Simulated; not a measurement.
```yaml
atoms:
  - { symbol: Al, position_ang: [-0.5536, -0.2271, 0.1745] }
  - { symbol: Cl, position_ang: [1.8651, -0.3976, 1.4924] }
  - { symbol: C, position_ang: [0.1211, 0.5828, -1.4597] }
  - { symbol: O, position_ang: [-1.3860, 0.7970, 1.2564] }
  - { symbol: H, position_ang: [1.7025, -1.6707, 1.5092] }
  - { symbol: H, position_ang: [-0.6774, -1.8070, 0.3836] }
  - { symbol: H, position_ang: [0.9457, 0.0104, -1.8936] }
  - { symbol: H, position_ang: [0.4707, 1.6043, -1.2857] }
  - { symbol: H, position_ang: [-0.6671, 0.6386, -2.2181] }
  - { symbol: H, position_ang: [-1.8208, 0.4692, 2.0410] }
```

The product side of a reaction path; geometry: PBE0-D4/def2-TZVP.

Computed with an electronic-structure code, RKS PBE0-D4/def2-TZVPP.

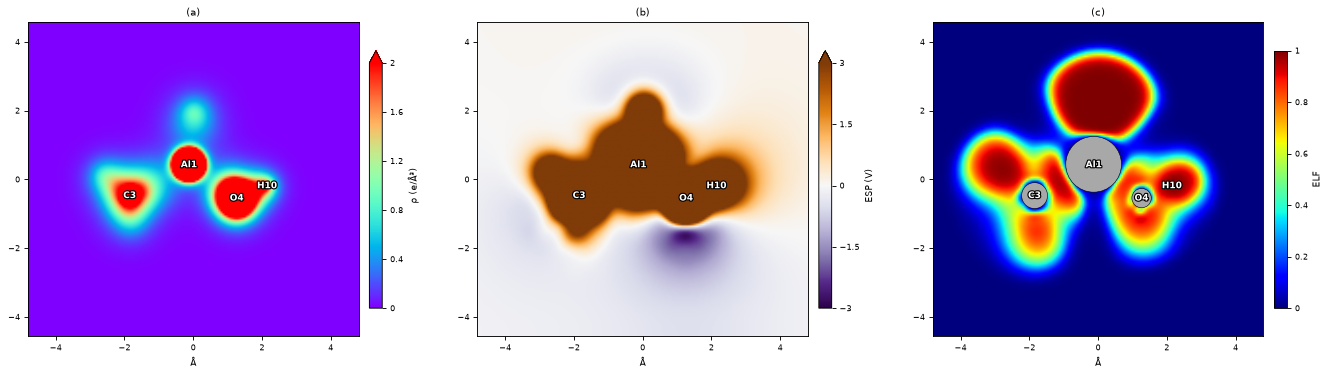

CH5AlO···HCl. (a) electron density; (b) electrostatic potential; (c) ELF on the plane of atoms C3, Al1 and O4. Grey discs cover the atomic cores in the ELF map.

Interpret the plot.

Answer.
- The section cuts through Al, C, O and H sites.
- Al–O (1.71 Å): ρ at the midpoint is about 0.89 e/Å³; the ELF peaks at about 0.85 in the valence shell of O, 0.6 Å from its nucleus, and is about 0.50 at the midpoint.
- C–Al (1.94 Å): the density is about 0.74 e/Å³ at the midpoint; the ELF peaks at about 0.95 between the atoms, as expected for a polar covalent bond.
- O–H (0.96 Å): ρ is about 3.8 e/Å³ halfway; the ELF climbs to about 1 towards the hydrogen, as it does in any bond to H; an ordinary covalent bond to hydrogen.
- The ELF also peaks beside O4, away from the bonds: lone-pair regions.
- Outside the dense part of the complex the potential is most negative (−2.7 V) near O4.

The PBE0-D4/def2-TZVPP run behind this (10 atoms in its input) took 2.5 s of wall time on 4 threads of Arm Neoverse V1. The command was `dft run in.yaml --threads 4 --pin off --events-out ev --progress --plain --max-ram 9574MiB`. The host was shared, so the time is rough. The program was a development build.
